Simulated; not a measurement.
# Dielectric response of BN (10-10) films

Aim: the electronic and static ε of wurtzite BN (10-10) from films of several thicknesses in a field.

Calculated with an electronic-structure code; plane-wave DFT, PBE, built-in PAW, in the first sound run; inputs show where later runs differ.

## Step 1: Set-up

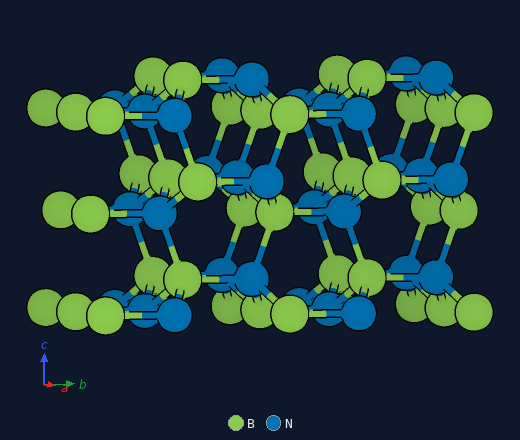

The starting structure, seen from the side, with the c axis up (boron green, nitrogen blue). 2×2×1 cells are drawn. Some periodic images of atoms are drawn too.

The cell holds 12 atoms: 6 B and 6 N. Its edges and angles: a = 2.550 Å, b = 4.220 Å, c = 23.153 Å, α = 90.0°, β = 90.0°, γ = 90.0°. It derives from BN (wurtzite BN). Vacuum lies along c.

Structure file:

```xyz
12
Lattice="2.5500 0.0000 0.0000 0.0000 4.2200 0.0000 0.0000 0.0000 23.1529" Properties=species:S:1:pos:R:3
B     0.0000    0.0000    9.0000
N     0.0000    1.5825    9.0000
B     1.2750    2.1100    9.7361
N     1.2750    3.6925    9.7361
B     1.2750    0.0000   11.2084
N     1.2750    1.5825   11.2084
B     0.0000    2.1100   11.9445
N     0.0000    3.6925   11.9445
B     0.0000    0.0000   13.4167
N     0.0000    1.5825   13.4167
B     1.2750    2.1100   14.1529
N     1.2750    3.6925   14.1529
```

## Step 2: Relaxation, 12 atoms, units 3

The structure is relaxed first, because levels and dipoles at a surface follow the positions of the outer atoms.

input.yaml

```yaml
crystal:
  lattice:
    - [2.55, 0.0, 0.0]
    - [0.0, 4.22, 0.0]
    - [0.0, 0.0, 23.1528511525]
  atoms:
    - { symbol: B, position: [0.0, 0.0, 0.3887210236] }
    - { symbol: "N", position: [0.0, 0.375, 0.3887210236] }
    - { symbol: B, position: [0.5, 0.5, 0.4205150169] }
    - { symbol: "N", position: [0.5, 0.875, 0.4205150169] }
    - { symbol: B, position: [0.5, 0.0, 0.4841030034] }
    - { symbol: "N", position: [0.5, 0.375, 0.4841030034] }
    - { symbol: B, position: [0.0, 0.5, 0.5158969966] }
    - { symbol: "N", position: [0.0, 0.875, 0.5158969966] }
    - { symbol: B, position: [0.0, 0.0, 0.5794849831] }
    - { symbol: "N", position: [0.0, 0.375, 0.5794849831] }
    - { symbol: B, position: [0.5, 0.5, 0.6112789764] }
    - { symbol: "N", position: [0.5, 0.875, 0.6112789764] }
kpoints:
  mp_grid: { grid: [10, 6, 1] }
hamiltonian:
  xc: pbe
scf:
  occupations: { method: fixed }
  convergence: { dr2_threshold: 1.0e-09 }
efield:
  axis: 3
  dipole_correction: true
  ramp_position: 0.97
  ramp_width: 0.06
relax:
  f_tol: 0.003
  max_steps: 100
output:
  write_potential: true
  write_density: true
  volumetric_format: npy
```

Started as:

```bash
> dft run input.yaml --threads 4 --pin off --max-ram 8192MiB --backend cpu --events-out ev --progress --plain --runs-dir out
```

Numbers of over 12 decimals in the logs are rounded to 6 here.

Log:

```text
Engine: dft, aarch64-unknown-linux-gnu
Pseudopotentials: kind: paw
Pseudopotential: B, paw, valence charge 3, recommended cutoff 420 eV (normal), B.paw
Pseudopotential: N, paw, valence charge 5, recommended cutoff 420 eV (normal), N.paw
Functional definition: PBE
  parameter kappa = 0.804
  parameter beta = 0.066725
  exchange = pbe_x(kappa = kappa, mu = beta*pi^2/3)
  correlation = pbe_c(beta = beta)
Crystal: 12 atoms, lattice volume = 249.148 Å³
Basis set: ecut = 420 eV, 4867 PW (Γ), exchange–correlation on 36×60×320 points (8 copies of the dense FFT grid, shifted against one another)
Bands: 36, of which v1, the nominal top of the filled ones, is band 24 counted from 1 (23 counted from 0)
Symmetry: 2 space group operations
k-points: 24 of 60 (time reversal used)
Non-local potential: B, projectors of the file, l = 0: 2, l = 1: 2, l = 2: 1
Non-local potential: N, projectors of the file, l = 0: 2, l = 1: 2, l = 2: 1
PAW form: soft (Blöchl's): semilocal exchange-correlation on the pseudo side does not see the compensation charge
PAW one-centre angular grid: B, 110 points (default); XC on 64 Gauss nodes
PAW one-centre angular grid: N, 110 points (default); XC on 64 Gauss nodes
Initial density: superposition of atomic densities (neutral atoms: chi_scale 0, normalization atom), corrected by the library's trained network
Initial wavefunctions: pseudopotential atomic-orbital guess
Functional: x = pbe(κ = 0.804, μ = 0.219515), c = pbe(β = 0.066725)
SCF iter   1: F=—  HF=-3248.244341 eV  |F-HF|=—  |Δ(HF+E_count)|=         —  Δρ=3.35e-3  dr2=4.87e-2  ethr=1.77e-3  p=-0.000 e·Å  D=-1.36e-14 V/Å  ΔV_dip=0.00 eV  dr2_dipole=3.34e-8  V_vac-E_F(+/−)=5.57/5.57 eV  ⟨swp⟩=5.0  Hψ=3956  notcnv=0  defer=240
efield: sawtooth ramp at fractional position 0.9700 (set: `efield.ramp_position`, or a place that a band, a saddle search or an elastic batch's reference lends), width 0.0600; the density the first Hamiltonian is built on has a dipole p = -0.000 e·Å; the dipole correction subtracts the counter field D = -1.36e-14 V/Å, which shifts the + side's vacuum level by +0.00 eV against the − side's; the planar-averaged density in the ramp window peaks in size at 9.5e-6 e/Å³
preconditioner: auto → Resta (q_TF=auto, 2.073 Å⁻¹)  ε∞=2.2  [insulator: Δε(μ)=1.744 eV  Ē_g=15.007 eV  n_scr=36 (ndim 8)  ℏωp=16.3 eV  f_vac=0.633  ε∞_Penn≈2.2  vacuum switching on, ρ_ref=1.6e-2 e/Å³]
SCF iter   2: F=—  HF=-3248.236212 eV  |F-HF|=—  |Δ(HF+E_count)|=   8.13e-3  Δρ=1.58e-3  dr2=4.65e-3  ethr=1.01e-4  p=0.000 e·Å  D=5.21e-5 V/Å  ΔV_dip=-0.00 eV  dr2_dipole=6.49e-8  V_vac-E_F(+/−)=5.78/5.78 eV  ⟨swp⟩=3.2  Hψ=1707  notcnv=0  defer=240
density mixer auto → msr1: gapped (density of states about μ 0.06 of a free-electron gas's, 36 screened modes)
SCF iter   3: F=—  HF=-3248.236973 eV  |F-HF|=—  |Δ(HF+E_count)|=   7.61e-4  Δρ=7.71e-4  dr2=7.19e-4  ethr=9.68e-6  p=-0.000 e·Å  D=-1.60e-5 V/Å  ΔV_dip=0.00 eV  dr2_dipole=7.55e-9  V_vac-E_F(+/−)=5.75/5.75 eV  ⟨swp⟩=2.5  Hψ=1249  notcnv=0  defer=240
SCF iter   4: F=—  HF=-3248.237517 eV  |F-HF|=—  |Δ(HF+E_count)|=   5.44e-4  Δρ=3.85e-4  dr2=3.01e-4  ethr=1.50e-6  p=0.000 e·Å  D=2.69e-5 V/Å  ΔV_dip=-0.00 eV  dr2_dipole=1.78e-8  V_vac-E_F(+/−)=5.77/5.77 eV  ⟨swp⟩=2.6  Hψ=1306  notcnv=0  defer=240
SCF iter   5: F=—  HF=-3248.237595 eV  |F-HF|=—  |Δ(HF+E_count)|=   7.72e-5  Δρ=1.16e-4  dr2=2.60e-5  ethr=6.27e-7  p=-0.000 e·Å  D=-4.67e-6 V/Å  ΔV_dip=0.00 eV  dr2_dipole=6.42e-10  V_vac-E_F(+/−)=5.78/5.78 eV  ⟨swp⟩=2.6  Hψ=1235  notcnv=0  defer=240
SCF iter   6: F=—  HF=-3248.237598 eV  |F-HF|=—  |Δ(HF+E_count)|=   3.26e-6  Δρ=2.45e-5  dr2=1.20e-6  ethr=5.42e-8  p=-0.000 e·Å  D=-1.34e-6 V/Å  ΔV_dip=0.00 eV  dr2_dipole=3.81e-11  V_vac-E_F(+/−)=5.78/5.78 eV  ⟨swp⟩=2.5  Hψ=1492  notcnv=0  defer=240
SCF iter   7: F=—  HF=-3248.237579 eV  |F-HF|=—  |Δ(HF+E_count)|=   1.84e-5  Δρ=9.12e-6  dr2=1.72e-7  ethr=2.50e-9  p=0.000 e·Å  D=1.76e-6 V/Å  ΔV_dip=-0.00 eV  dr2_dipole=8.17e-11  V_vac-E_F(+/−)=5.78/5.78 eV  ⟨swp⟩=2.1  Hψ=1380  notcnv=0  defer=240
SCF iter   8: F=—  HF=-3248.237580 eV  |F-HF|=—  |Δ(HF+E_count)|=   1.40e-7  Δρ=2.05e-6  dr2=9.20e-9  ethr=3.59e-10  p=-0.000 e·Å  D=-1.43e-6 V/Å  ΔV_dip=0.00 eV  dr2_dipole=4.75e-11  V_vac-E_F(+/−)=5.78/5.78 eV  ⟨swp⟩=2.0  Hψ=1276  notcnv=0  defer=240
SCF iter   9: F=-3248.237580 eV  HF=-3248.237580 eV  |F-HF|=5.93e-10  |Δ(HF+E_count)|=   4.84e-9  Δρ=6.15e-7  dr2=5.79e-10  ethr=2.08e-12  p=0.000 e·Å  D=6.65e-7 V/Å  ΔV_dip=-0.00 eV  dr2_dipole=1.05e-11  V_vac-E_F(+/−)=5.78/5.78 eV  ⟨swp⟩=7.3  Hψ=6000  notcnv=0
SCF 1 converged in 9 iterations: F = -3248.237580 eV  dr2 = 5.79e-10
  greatest PAW one-centre occupation: 0.789 electrons in one spin orbital (limit 2), on the N atom at site 3 (counted from 0), in its partial waves of l = 0
relax step   1: F+E_penalty+E_count = -3248.23757955 eV  Δ(F+E_penalty+E_count) = +0.000e0 eV  max|allowed force component| = 4.410e0 eV/Å  Δτ_max = 0.0000 Å  (9 SCF iters, accepted)
Initial density: handed on by an earlier stage of this run
Initial wavefunctions: those handed on with the density
iter 1 solved again at ethr=4.79e-4 eV; its pass at ethr=3.10e-3 eV (dr2=2.30e-1 eV) is discarded
SCF iter   1: F=—  HF=-3250.204743 eV  |F-HF|=—  |Δ(HF+E_count)|=         —  Δρ=1.20e-2  dr2=2.31e-1  ethr=4.79e-4  p=0.000 e·Å  D=6.65e-7 V/Å  ΔV_dip=-0.00 eV  dr2_dipole=1.71e-11  V_vac-E_F(+/−)=6.29/6.29 eV  ⟨swp⟩=1.1  Hψ=4061  notcnv=0  defer=240
efield: sawtooth ramp at fractional position 0.9700 (set: `efield.ramp_position`, or a place that a band, a saddle search or an elastic batch's reference lends), width 0.0600; the density the first Hamiltonian is built on has a dipole p = 0.000 e·Å; the dipole correction subtracts the counter field D = 6.65e-7 V/Å, which shifts the + side's vacuum level by -0.00 eV against the − side's; the planar-averaged density in the ramp window peaks in size at 8.9e-8 e/Å³
preconditioner: auto → Resta (q_TF=auto, 2.073 Å⁻¹)  ε∞=2.1  [insulator: Δε(μ)=3.392 eV  Ē_g=15.580 eV  n_scr=36 (ndim 8)  ℏωp=16.3 eV  f_vac=0.649  ε∞_Penn≈2.1  vacuum switching on, ρ_ref=1.8e-2 e/Å³]
SCF iter   2: F=—  HF=-3250.179142 eV  |F-HF|=—  |Δ(HF+E_count)|=   2.56e-2  Δρ=5.39e-3  dr2=4.13e-2  ethr=4.79e-4  p=-0.000 e·Å  D=-6.68e-7 V/Å  ΔV_dip=0.00 eV  dr2_dipole=5.75e-13  V_vac-E_F(+/−)=6.23/6.23 eV  ⟨swp⟩=2.0  Hψ=1255  notcnv=0  defer=240  κ⁻¹=1.0e0(r=1)
density mixer auto → broyden: gapped, where msr1 would fit the directions that read negative (density of states about μ 0.01 of a free-electron gas's, 36 screened modes)
[...]
relax step   5: F+E_penalty+E_count = -3250.94758395 eV  Δ(F+E_penalty+E_count) = -2.575e-2 eV  max|allowed force component| = 2.350e-1 eV/Å  Δτ_max = 0.0577 Å  (9 SCF iters, accepted)
[...]
relax step   6: F+E_penalty+E_count = -3250.94987269 eV  Δ(F+E_penalty+E_count) = -2.289e-3 eV  max|allowed force component| = 1.644e-1 eV/Å  Δτ_max = 0.0243 Å  (9 SCF iters, accepted)
[...]
relax step   7: F+E_penalty+E_count = -3250.95201134 eV  Δ(F+E_penalty+E_count) = -2.139e-3 eV  max|allowed force component| = 1.417e-2 eV/Å  Δτ_max = 0.0104 Å  (8 SCF iters, accepted)
SCF iter   1: F=—  HF=-3250.952069 eV  |F-HF|=—  |Δ(HF+E_count)|=         —  Δρ=1.52e-4  dr2=6.21e-5  ethr=1.23e-6  p=0.000 e·Å  D=4.87e-8 V/Å  ΔV_dip=-0.00 eV  dr2_dipole=1.47e-13  V_vac-E_F(+/−)=6.08/6.08 eV  ⟨swp⟩=2.1  Hψ=1866  notcnv=0  defer=240
efield: sawtooth ramp at fractional position 0.9700 (set: `efield.ramp_position`, or a place that a band, a saddle search or an elastic batch's reference lends), width 0.0600; the density the first Hamiltonian is built on has a dipole p = 0.000 e·Å; the dipole correction subtracts the counter field D = 4.87e-8 V/Å, which shifts the + side's vacuum level by -0.00 eV against the − side's; the planar-averaged density in the ramp window peaks in size at 8.3e-7 e/Å³
preconditioner: auto → Resta (q_TF=auto, 2.073 Å⁻¹)  ε∞=2.1  [insulator: Δε(μ)=3.643 eV  Ē_g=15.608 eV  n_scr=36 (ndim 8)  ℏωp=16.3 eV  f_vac=0.647  ε∞_Penn≈2.1  vacuum switching on, ρ_ref=1.8e-2 e/Å³]
SCF iter   2: F=—  HF=-3250.952056 eV  |F-HF|=—  |Δ(HF+E_count)|=   1.35e-5  Δρ=5.66e-5  dr2=5.12e-6  ethr=1.29e-7  p=-0.000 e·Å  D=-3.74e-8 V/Å  ΔV_dip=0.00 eV  dr2_dipole=1.48e-13  V_vac-E_F(+/−)=6.08/6.08 eV  ⟨swp⟩=2.2  Hψ=1537  notcnv=0  defer=214  κ⁻¹=1.0e0(r=1)
density mixer auto → broyden: gapped, where msr1 would fit the directions that read negative (density of states about μ 0.00 of a free-electron gas's, 36 screened modes)
SCF iter   3: F=—  HF=-3250.952050 eV  |F-HF|=—  |Δ(HF+E_count)|=   5.96e-6  Δρ=2.89e-5  dr2=1.06e-6  ethr=1.07e-8  p=0.000 e·Å  D=7.57e-8 V/Å  ΔV_dip=-0.00 eV  dr2_dipole=1.28e-14  V_vac-E_F(+/−)=6.08/6.08 eV  ⟨swp⟩=2.5  Hψ=1245  notcnv=0  defer=203  κ⁻¹=4.0e-2(r=2)
SCF iter   4: F=—  HF=-3250.952030 eV  |F-HF|=—  |Δ(HF+E_count)|=   1.97e-5  Δρ=7.72e-6  dr2=9.94e-8  ethr=2.21e-9  p=0.000 e·Å  D=2.19e-8 V/Å  ΔV_dip=-0.00 eV  dr2_dipole=1.19e-14  V_vac-E_F(+/−)=6.08/6.08 eV  ⟨swp⟩=2.6  Hψ=1277  notcnv=0  defer=199  κ⁻¹=6.1e-3(r=3)
SCF iter   5: F=—  HF=-3250.952030 eV  |F-HF|=—  |Δ(HF+E_count)|=   2.49e-9  Δρ=2.51e-6  dr2=9.39e-9  ethr=2.07e-10  p=-0.000 e·Å  D=-2.35e-8 V/Å  ΔV_dip=0.00 eV  dr2_dipole=1.37e-15  V_vac-E_F(+/−)=6.08/6.08 eV  ⟨swp⟩=2.7  Hψ=1435  notcnv=0  defer=199  κ⁻¹=4.9e-4(r=4)
SCF iter   6: F=-3250.952030 eV  HF=-3250.952030 eV  |F-HF|=3.75e-10  |Δ(HF+E_count)|=   2.36e-9  Δρ=6.09e-7  dr2=5.21e-10  ethr=2.08e-12  p=-0.000 e·Å  D=-1.56e-8 V/Å  ΔV_dip=0.00 eV  dr2_dipole=6.08e-14  V_vac-E_F(+/−)=6.08/6.08 eV  ⟨swp⟩=7.8  Hψ=5727  notcnv=0
SCF 8 converged in 6 iterations: F = -3250.952030 eV  dr2 = 5.21e-10
relax step   8: F+E_penalty+E_count = -3250.95202989 eV  Δ(F+E_penalty+E_count) = -1.854e-5 eV  max|allowed force component| = 2.541e-3 eV/Å  Δτ_max = 0.0012 Å  (6 SCF iters, accepted)
NSCF: frozen V_eff on 24 k-points
the band table was solved once a step of the walk had ended and its energy, with any forces and stress, was formed, with the checks that follow a solve (7274 applications of the Hamiltonian). They found nothing against the state; the energy, forces and stress were not computed again (output.eigenvalues in the input reference)
WARN: The output density's exchange-correlation potential varies sharply where the density is thin. Do not read a vacuum level from v_tot or v_xc, or from such a field of the output density. On a cell that repeats whose density bears no net charge and no dipole along the vacuum's axis use v_es (v_loc + v_h of the components); under efield.dipole_correction with no amplitude use v_es + v_field, which holds any externa [...]
SCF converged after 6 iterations
Stability not checked: this state was not tested for a lower state beside it, because the mixer in use, unlike msr1, does not test its closes by its own steps (another_mixer; see scf.mixing.algorithm and scf.lower_state_search)
Free energy (F): -3250.952030 eV
Harris-Foulkes:  -3250.952030 eV  (|F-HF|=3.75e-10)
Internal energy: -3250.952030 eV  (E = F + TS)
E sigma→0 (E₀):  -3250.952030 eV
Fermi energy:    -1.142916 eV
Dipole field:    D = 0.000000 V/Å  (p = 0.000000 e·Å, saw-weighted, corrected)
Work function:   Φ+ = 6.0804 eV   Φ− = 6.0804 eV
Levels:          The Fermi level and band energies are counted from a zero that moves with the ramp; work functions are not
--- Per-component energies (eV) ---
  E_band       = -427.425447
  E_kinetic    = 1102.357787
  E_local      = -39694.994879  (includes V_loc(G=0)·N_el)
  E_nonlocal   = 342.620261
  E_hartree    = 19324.238137
  E_xc         = -556.289793
  E_vxc        = -691.157271  (∫ρ·V_xc dr)
  E_paw        = -1238.755859  (= ΣΔE_a)
  E_vpaw       = -134.728176  (= ΣTr[D̂ρ^β])
  E_aug_tail   = 0.000606  (compensation charges beyond the density's cutoff)
  E_efield     = 0.000000  (sawtooth field / dipole correction)
  E_vefield    = 0.000000  (∫n·V_field dr)
  E_ewald      = 17469.871708
  E_smearing   = -0.000000  (= −TS)
  E_closure    = -0.000000  (closes the sum)
  Σ components = -3250.952030   (vs F -3250.952030, Δ=0.00e0)
--- Forces (eV/Å), atoms counted from 1 ---
  atom   1  B     -0.00000000     0.00201566    -0.00254092
  atom   2  N     -0.00000000    -0.00226347     0.00088905
  atom   3  B     -0.00000000    -0.00014997     0.00102594
  atom   4  N      0.00000000     0.00007808    -0.00030128
  atom   5  B     -0.00000000     0.00064502     0.00024629
  atom   6  N     -0.00000000    -0.00032479     0.00000889
  atom   7  B     -0.00000000     0.00064457    -0.00024647
  atom   8  N     -0.00000000    -0.00032334    -0.00000931
  atom   9  B     -0.00000000    -0.00014935    -0.00102535
  atom  10  N      0.00000000     0.00007741     0.00030164
  atom  11  B     -0.00000000     0.00201427     0.00254078
  atom  12  N     -0.00000000    -0.00226221    -0.00088927
  max |Σ_I F_I| component: 1.88e-6 eV/Å
--- Band table (eV; the first three rows and the last of 24) ---
  k-point 0: bands = [... 20 lower, -2.4951, -2.4604, -1.9539, -1.1429, 3.6423, 4.1272, 4.7979, 4.9251, ... 8 higher]
  k-point 1: bands = [... 20 lower, -2.8348, -2.5278, -2.1854, -1.2957, 3.6194, 4.1477, 4.8798, 5.0131, ... 8 higher]
  k-point 2: bands = [... 20 lower, -3.3691, -2.7470, -2.3032, -1.5638, 3.5746, 3.9871, 5.1955, 5.4575, ... 8 higher]
  k-point 23: bands = [... 20 lower, -4.3112, -4.3112, -2.3010, -2.3010, 2.4982, 2.4982, 5.9703, 5.9703, ... 8 higher]
--- Relaxed structure (8 steps of the walk, 8 accepted, 0 SCFs on fresh bases) ---
  F+E_penalty+E_count = -3250.95202989 eV   max|allowed force component| = 2.541e-3 eV/Å
  atoms:
    - { symbol: B, position: [9.060644036520055e-18, 0.028165, 0.397709] }
    - { symbol: N, position: [1.7760526961969122e-18, 0.356927, 0.390483] }
    - { symbol: B, position: [0.500000, 0.496380, 0.413484] }
    - { symbol: N, position: [0.500000, 0.866553, 0.414394] }
    - { symbol: B, position: [0.500000, 0.00458949, 0.486467] }
    - { symbol: N, position: [0.500000, 0.372385, 0.485681] }
    - { symbol: B, position: [-2.3830971831413114e-18, 0.504589, 0.513533] }
    - { symbol: N, position: [-1.5911455704783473e-18, 0.872385, 0.514319] }
    - { symbol: B, position: [7.087971049230023e-18, -0.00361951, 0.586516] }
    - { symbol: N, position: [6.1697594238749494e-18, 0.366553, 0.585606] }
    - { symbol: B, position: [0.500000, 0.528165, 0.602291] }
    - { symbol: N, position: [0.500000, 0.856927, 0.609517] }
```

Run time: 36 s. Hardware: 4 threads of Arm Neoverse V1, shared host; peak memory 0.61 GiB; 2.3 min of CPU time.

Step by step:

```
step  energy less that of the first step (eV)  largest force component (eV/Å)
   1                                   0.0000                          4.4095
   2                                  -1.9480                          2.6857
   3                                  -2.5341                          1.1263
   4                                  -2.6843                          0.3884
   5                                  -2.7100                          0.2350
   6                                  -2.7123                          0.1644
   7                                  -2.7144                          0.0142
   8                                  -2.7144                          0.0025
```

Forces are held to the 2 operations that the run works with; a distortion that breaks them can't arise in this run.

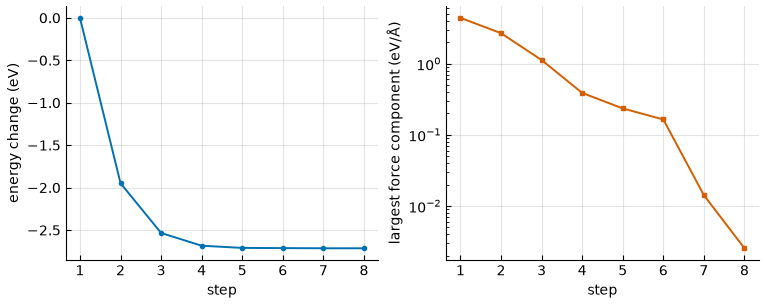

Energy and largest force along the relaxation.

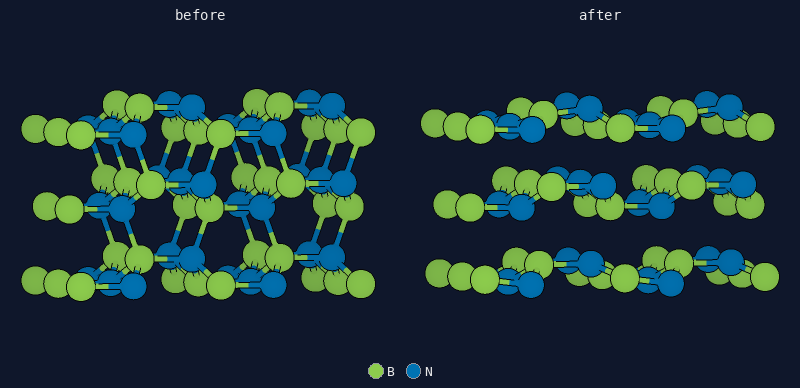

The structure before and after the relaxation, drawn at the same scale.

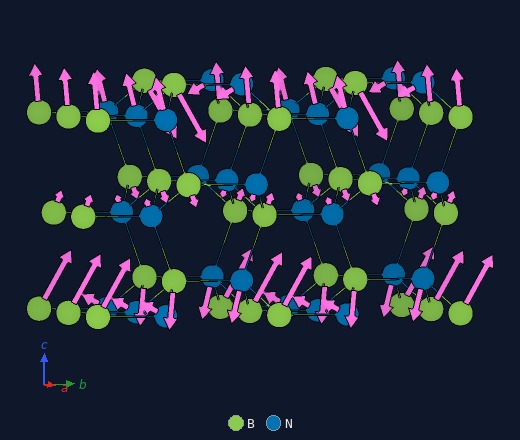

Displacements in the relaxation, exaggerated; the longest in the cell stands for 0.24 Å. 2×2×1 cells are drawn. Some periodic images of atoms are drawn too.

The atoms that moved most (Å):

| atom | dx | dy | dz | length |
| --- | --- | --- | --- | --- |
| B11 | 0.000 | 0.119 | -0.208 | 0.240 |
| B1 | 0.000 | 0.119 | 0.208 | 0.240 |
| B9 | 0.000 | -0.015 | 0.163 | 0.164 |
| B3 | 0.000 | -0.015 | -0.163 | 0.164 |
| N4 | 0.000 | -0.036 | -0.142 | 0.146 |
| N10 | 0.000 | -0.036 | 0.142 | 0.146 |
| N2 | 0.000 | -0.076 | 0.041 | 0.086 |
| N12 | 0.000 | -0.076 | -0.041 | 0.086 |

The relaxed structure:

```cif
data_structure
_symmetry_space_group_name_H-M 'P 1'
_symmetry_Int_Tables_number 1
_cell_length_a 2.5500
_cell_length_b 4.2200
_cell_length_c 23.1529
_cell_angle_alpha 90.000
_cell_angle_beta 90.000
_cell_angle_gamma 90.000
_cell_volume 249.15
loop_
_atom_site_label
_atom_site_type_symbol
_atom_site_fract_x
_atom_site_fract_y
_atom_site_fract_z
_atom_site_occupancy
B1 B 0.00000 0.02816 0.39771 1
N2 N 0.00000 0.35693 0.39048 1
B3 B 0.50000 0.49638 0.41348 1
N4 N 0.50000 0.86655 0.41439 1
B5 B 0.50000 0.00459 0.48647 1
N6 N 0.50000 0.37238 0.48568 1
B7 B 0.00000 0.50459 0.51353 1
N8 N 0.00000 0.87238 0.51432 1
B9 B 0.00000 0.99638 0.58652 1
N10 N 0.00000 0.36655 0.58561 1
B11 B 0.50000 0.52816 0.60229 1
N12 N 0.50000 0.85693 0.60952 1
```

Numbers from this step:

```
gap on the k-mesh             : 3.641 eV
dipole along the normal       : 3.88e-7 e·Å
ionisation energy, upper face : 6.080 eV
electron affinity, upper face : 2.439 eV
```

Running mean over 2.208 Å of the planar mean; the ramp of the sawtooth is left out. Electron's electrostatic potential energy less the highest filled level against z:

```csv
z (Å),electron's electrostatic potential energy less the highest filled level (eV)
4,6.08
6,6.07
8,1.49
10,-9.41
12,-8.90
14,-8.24
16,5.72
18,6.08
20,6.08
```

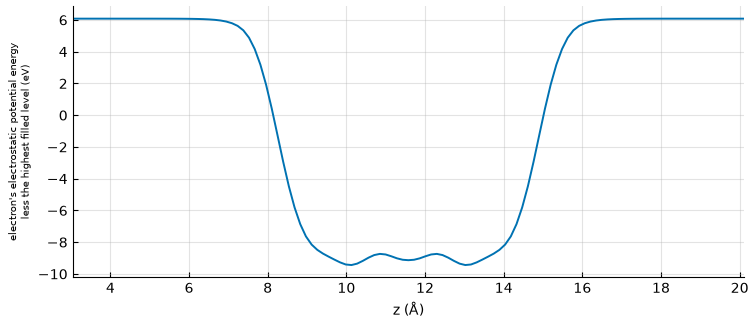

Electron's electrostatic potential energy less the highest filled level, plotted against z.

The relaxation took 8 steps and lowered the energy by 2.7 eV; the largest force on the free atoms ends at 0.0025 eV/Å.

The gap is 3.64 eV, with the valence edge 6.08 eV and the conduction edge 2.44 eV under the upper vacuum level.

(Part 1 of 5 ends here.)

[Logs are printed without paths, hosts, clocks, repeated set-up lines and the standing remarks that a program may print on its own settings, such as how far it seeks lower states.]

[Hosts, paths, dates, database ids (printed as entryN), source tags and the programs' standing remarks are cut or masked in the printed files.]

[Maps of the electrostatic potential energy from the program leave out the sawtooth potential of an applied field or a dipole correction, so their vacuum need not be flat; planar profiles and work functions include it.]
